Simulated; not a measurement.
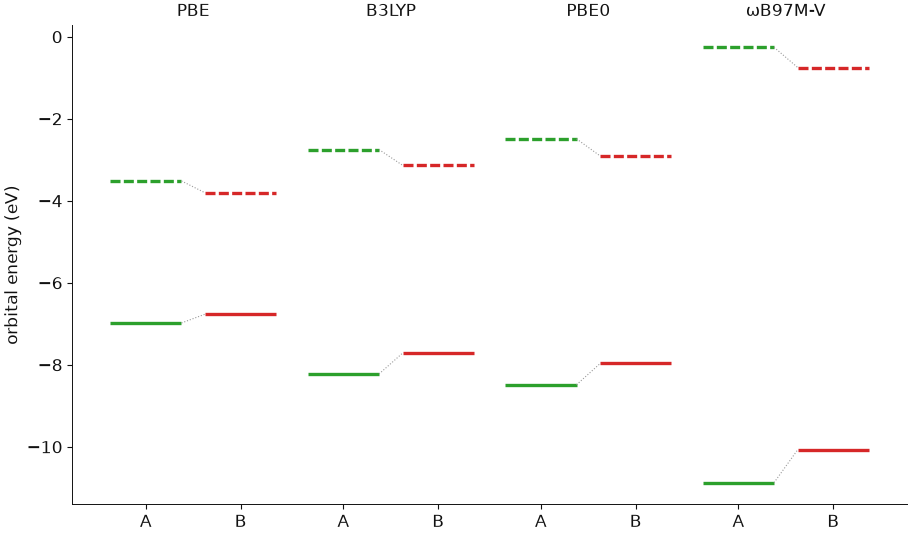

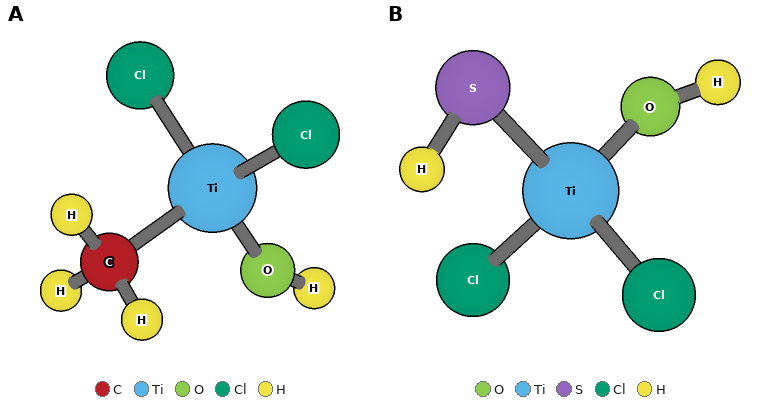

One change: A, CH₄Cl₂OTi (SMILES [CH3][Ti]([OH])([Cl])[Cl]), becomes B, TiH₂SOCl₂ (SMILES [OH][Ti]([SH])([Cl])[Cl]). CH₃ on Ti is replaced by SH. HOMO (solid) and LUMO (dashed) computed in def2-TZVPP at PBE0-D4/def2-TZVP geometries, both minima by their frequencies, gas phase.

Question: What does the change do to HOMO and LUMO?

Answer: PBE: the HOMO rises by 0.22 eV, the LUMO falls by 0.29 eV, and the separation goes from 3.46 to 2.96 eV. B3LYP: the HOMO rises by 0.51 eV, the LUMO falls by 0.39 eV, and the separation goes from 5.47 to 4.58 eV. PBE0: the HOMO rises by 0.52 eV, the LUMO falls by 0.42 eV, and the separation goes from 6.00 to 5.06 eV. ωB97M-V: the HOMO rises by 0.80 eV, the LUMO falls by 0.49 eV, and the separation goes from 10.62 to 9.32 eV.

Question: Do the functionals agree on the effect?

Answer: They agree on the direction for both levels; the HOMO shift lies between 0.22 and 0.80 eV and the LUMO shift between −0.49 and −0.29 eV, while the separations themselves differ by up to 7.2 eV between functionals.
